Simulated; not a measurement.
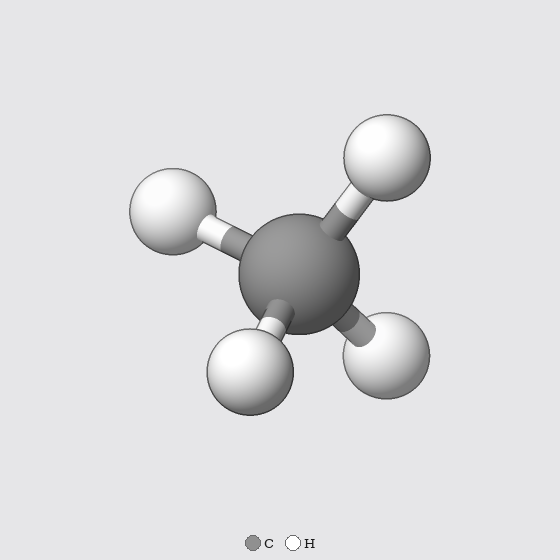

The picture shows a molecular structure as a ball-and-stick model. Every bond is drawn as one stick, whatever its order.

The computed structure is the end point of a PBE0-D4/def2-TZVP optimisation. No frequency run is at hand to confirm it as a minimum.

**Count the atoms of each element.**

CH₄, 5 atoms: 1 carbon and 4 hydrogen.

**How many sets of symmetry-equivalent atoms are there?**

2: 1 C, 4 H.

**How many bonds of each kind are drawn?**

4 C–H. Sticks follow a distance rule.

Time and hardware: the PBE0-D4/def2-TZVP relaxation behind this (5 atoms in its input) took 0.65 s on 4 threads of Intel Xeon Platinum 8375C. The host was shared with other jobs. The program was a development build.
